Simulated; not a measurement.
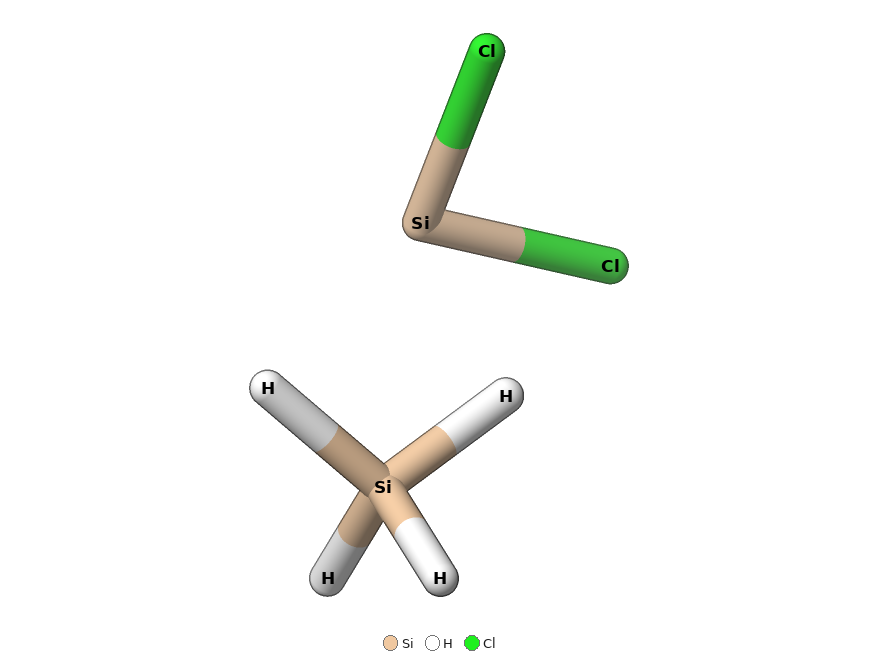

The geometry was computed by an optimisation with PBE0-D4/def2-TZVP. Level of theory: RKS PBE0-D4/def2-TZVP.

What does the calculation give?

The species is Cl₂H₄Si₂.
- dipole moment: 1.69 D
- dispersion correction: −19.1 kJ/mol

The PBE0-D4/def2-TZVP run behind this (8 atoms in its input) took 26 s of wall time on 4 threads of Arm Neoverse V2. The host was shared, so the time is rough. The program was a development build.
